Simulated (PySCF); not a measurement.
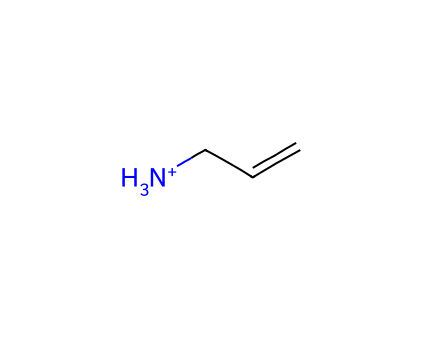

Source: calculation with PySCF.

Skeletal drawing of a molecule. State: charge +1, singlet.

Transcribe the drawing into SMILES.

C=CC[NH3+]

Give the formula, hydrogens included.

C3H8N, charge +1.

An optimisation with PBE0-D3(BJ)/def2-SVP gave a structure of which point group?

C1. Other conformers may differ.

Cost: the PBE0-D3(BJ)/def2-SVP geometry optimisation behind this (12 atoms in its input) took 12 s of wall time on one thread (processor not recorded).
